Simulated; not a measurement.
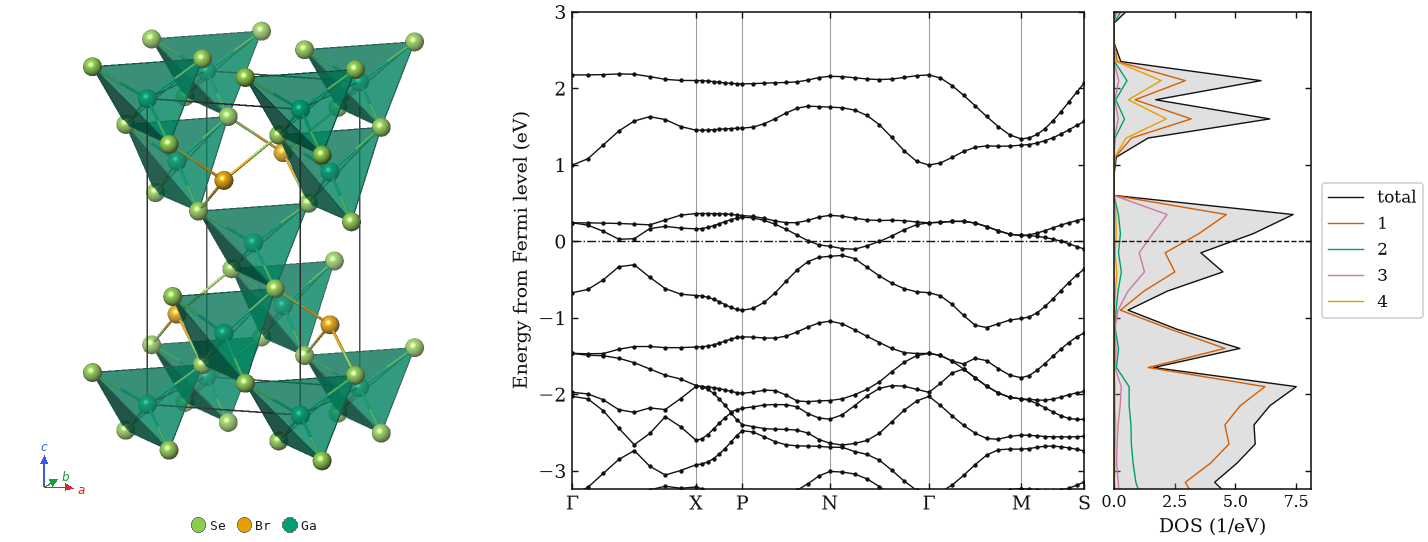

Band structure and density of states, beside the structure. Energies are counted from the Fermi level. The path runs straight from each named point to the next. The partial curves are projected on Löwdin-orthogonalised atomic shells.

System: Ga₂Se₄Br, space group I-4 (No. 82), 7 atoms in the cell, a structure borrowed from another compound; a = 5.95 Å, b = 5.95 Å, c = 7.04 Å, α = 64.99°, β = 64.99°, γ = 90.00°.

Level of theory: DFT with PBE, PAW plane waves, no spin polarisation, 7×7×6 k mesh, 420 eV cutoff, Fermi-Dirac smearing of 0.1 eV.

**The numbered curves are projections. Which is which? The candidates: Br 4p, Ga 4p, Ga 4s, Se 4p.**

1 is Se 4p; 2 is Ga 4p; 3 is Br 4p; 4 is Ga 4s.

**Metal, semiconductor or insulator?**

A metal: 1 band crosses the Fermi level along this path.

The structure was built from a prototype or by substitution, so it need not be a known phase. The atoms aren't at rest in this cell (largest force 1.7 eV/Å), so the relaxed material can differ.

The run behind this (7 atoms in its input) took 2.5 min (wall time) on one thread (processor not recorded). The program was a development build.
